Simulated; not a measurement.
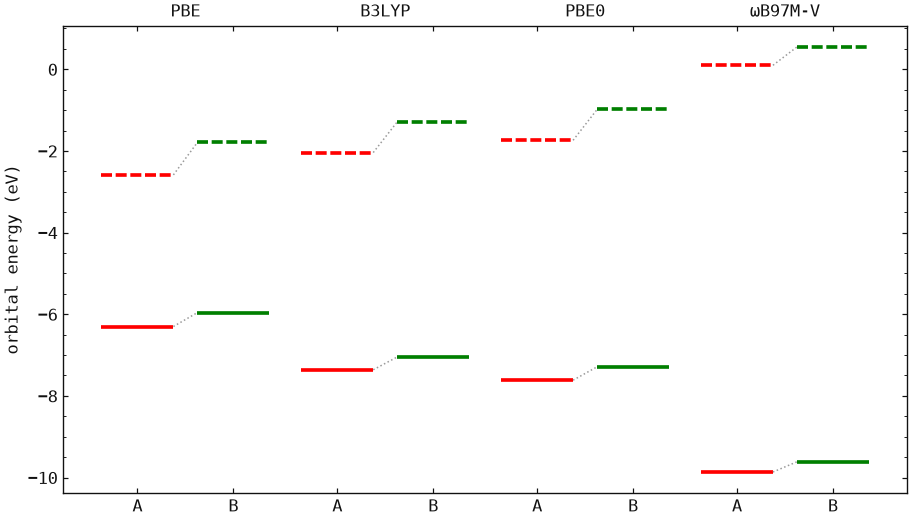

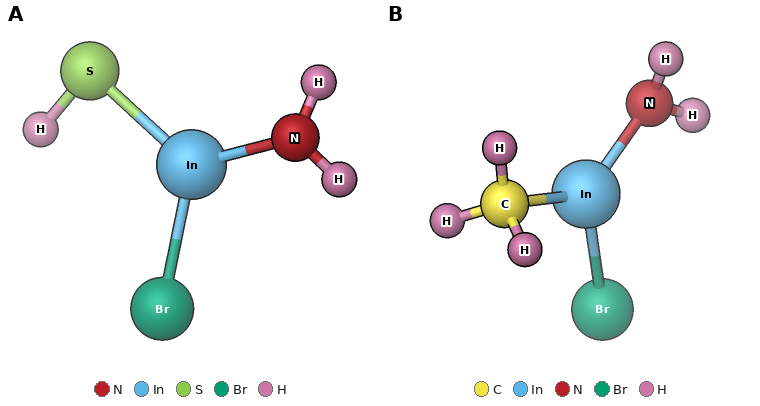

One change: A, InNH₃SBr (SMILES [NH2][In]([SH])[Br]), becomes B, CH₅BrInN (SMILES [CH3][In]([NH2])[Br]). SH on In is replaced by CH₃. HOMO (solid) and LUMO (dashed) computed in def2-TZVPP at PBE0-D4/def2-TZVP geometries, both minima by their frequencies, gas phase. Empty levels above zero depend strongly on the basis.

**What does the change do to HOMO and LUMO?**

PBE: the HOMO rises by 0.34 eV, the LUMO rises by 0.79 eV, and the separation goes from 3.71 to 4.17 eV. B3LYP: the HOMO rises by 0.31 eV, the LUMO rises by 0.75 eV, and the separation goes from 5.32 to 5.76 eV. PBE0: the HOMO rises by 0.33 eV, the LUMO rises by 0.75 eV, and the separation goes from 5.88 to 6.30 eV. ωB97M-V: the HOMO rises by 0.25 eV, the LUMO rises by 0.45 eV, and the separation goes from 9.96 to 10.16 eV.

**Do the functionals agree on the effect?**

They agree on the direction for both levels; the HOMO shift lies between 0.25 and 0.34 eV and the LUMO shift between 0.45 and 0.79 eV, while the separations themselves differ by up to 6.2 eV between functionals.

Caveats: core potentials past krypton; spin-orbit coupling is left out, and with In it can shift these values.
